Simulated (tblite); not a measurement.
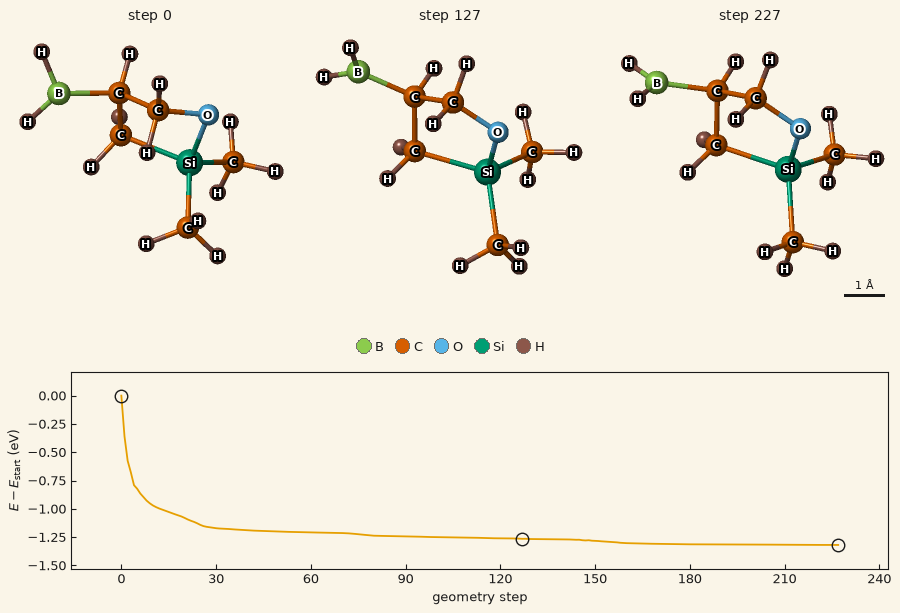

Frames of a relaxation of C$_{5}$H$_{13}$BOSi, marked on the history of the run. Style: ball-and-stick. Shown from a free direction.

Theory: GFN2-xTB geometry optimisation, gas phase in tblite. 

### Describe the path.

After 227 geometry steps the energy has fallen by 1.319 eV. The atom that moves furthest after the best rigid fit is an H atom (1.59 Å). By element the largest moves are H 1.59 Å, B 0.48 Å, O 0.47 Å, C 0.43 Å, Si 0.24 Å. Some distances before and after: O–Si 1.740 → 1.641 Å, B–C 1.613 → 1.561 Å, C–Si 1.852 → 1.901 Å, C–H 1.128 → 1.095 Å. Among the angles between lasting bonds that change: C–O–Si 97.2° → 113.9°, B–C–C 110.5° → 119.0°, H–C–H 113.4° → 107.4°. Among other motions, torsion angles change about C–Si by about 60°, C–O by about 35°, O–Si by about 35°. From step 0 to 127: an H atom moves most (1.27 Å), energy −1.265 eV. From step 127 to 227: an H atom moves most (1.33 Å), energy −0.054 eV.

| step | E − E(0), eV |
| --- | --- |
| 0 | 0.0000 |
| 1 | -0.3607 |
| 2 | -0.5759 |
| 3 | -0.6770 |
| 4 | -0.7909 |
| 5 | -0.8223 |
| 6 | -0.8645 |
| 7 | -0.8964 |
| 8 | -0.9273 |
| 9 | -0.9510 |
| 10 | -0.9702 |
| 21 | -1.0935 |
| 33 | -1.1762 |
| 44 | -1.1949 |
| 56 | -1.2052 |
| 67 | -1.2114 |
| 79 | -1.2356 |
| 90 | -1.2435 |
| 101 | -1.2503 |
| 113 | -1.2559 |
| 124 | -1.2616 |
| 136 | -1.2690 |
| 147 | -1.2792 |
| 158 | -1.2998 |
| 170 | -1.3094 |
| 181 | -1.3135 |
| 193 | -1.3149 |
| 204 | -1.3162 |
| 216 | -1.3183 |
| 227 | -1.3189 |

The GFN2-xTB geometry optimisation behind this (21 atoms in its input) took 2 s on one thread of Arm Neoverse V1, with a peak memory of 0.18 GiB. The host was shared with other jobs.
